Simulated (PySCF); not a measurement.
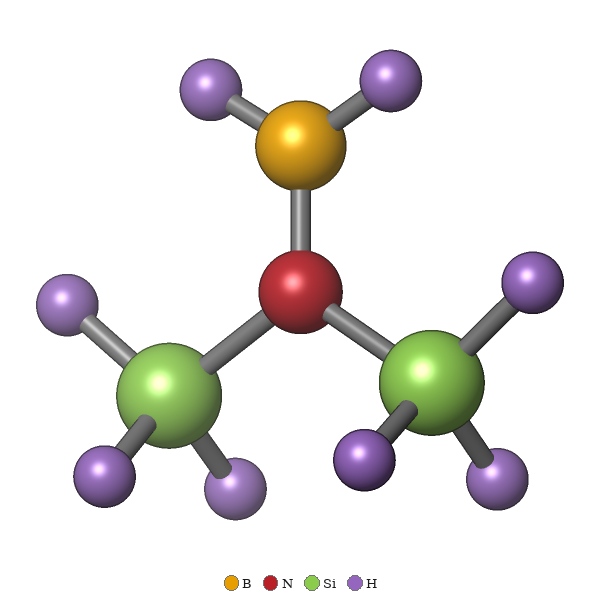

The computed structure is the end point of a GFN2-xTB optimisation. No frequency run is at hand to confirm it as a minimum. Properties computed with PBE0/def2-SVPD, gas phase (PySCF 2.14.0). Excitations: vertical, linear response.

### Give the mean static polarisability at this level.

74.1 bohr³.

### What is the lowest vertical singlet excitation?

6.50 eV.

### What is the brightest of the 6 lowest singlets?

7.19 eV.

### What is the HOMO–LUMO gap?

8.11 eV.

The geometry is semi-empirical. Around B, Si such bond lengths and angles can be off by a tenth of an ångström or more and by several degrees, and values that hang on the shape move with them.

Cost: the TDDFT PBE0/def2-SVPD run behind this (12 atoms in its input) took 33 s on one thread (processor not recorded).
